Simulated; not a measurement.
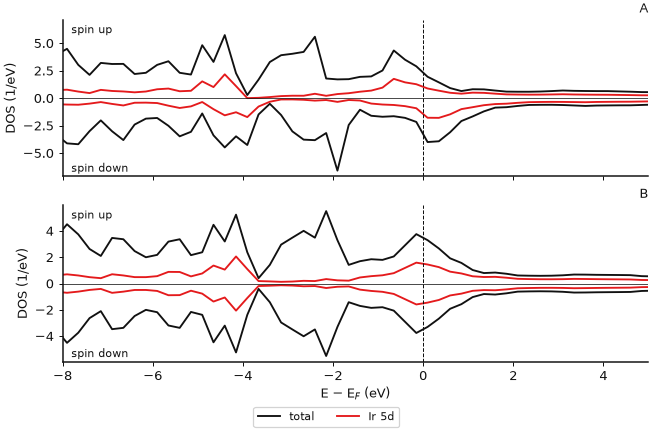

Spin-resolved densities of states of CsIrO$_{3}$, space group Pm-3m, 10 atoms in the cell, in two magnetic states on the same cell (spin down negative; each from its own Fermi level). Level of theory: DFT with r2SCAN, PAW plane waves, spin-polarised, 5×5×3 k mesh, 500 eV cutoff.

**Which panel is which state: antiferromagnetic and ferromagnetic?**

A is ferromagnetic (net moment 2.9 μB, local moments 3.0 μB in all, metal); B is antiferromagnetic (net moment 0.0 μB, local moments 1.4 μB in all, metal). Unequal spin channels mark a net moment; equal ones mean that moments cancel or are absent.

**Which of these states is lowest in energy?**

The two lowest lie within 1 meV an atom, the antiferromagnetic one lower, which is too close to call at this level.

The structure was built from a prototype or by substitution, so it need not be a known phase. Spin-orbit coupling is left out, which matters for Ir.

Timing: of two timed runs behind this (inputs of 10 atoms), the shorter needed 61 s of wall time and the longer 74 s, on 2 threads (processor not recorded). The program was a development build.
